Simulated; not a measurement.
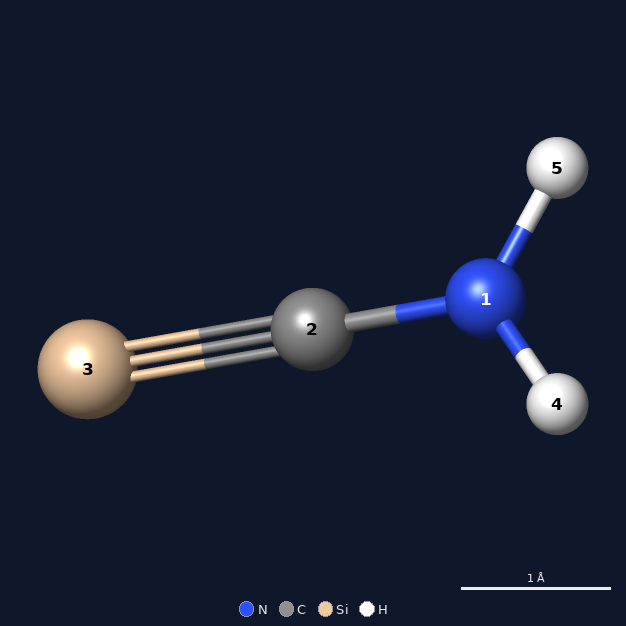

The view is orthographic, and the bar gives the scale. State: neutral, doublet. The geometry was computed by an optimisation with PBE0-D4/def2-TZVP. No frequency run is at hand to confirm it as a minimum.

Give an XYZ file in the frame of the picture: x to the right, y up, z towards the viewer, origin at the mean of the atomic positions.

```xyz
5
CH2NSi
N    0.58   0.10   0.26
C   -0.59  -0.11  -0.27
Si  -2.11  -0.37  -0.95
H    1.06  -0.61   0.79
H    1.06   0.99   0.17
```

Time and hardware: the PBE0-D4/def2-TZVP relaxation behind this (5 atoms in its input) took 18 s (wall time) on 2 threads of Arm Neoverse V1. The host was shared with other jobs. The program was a development build.
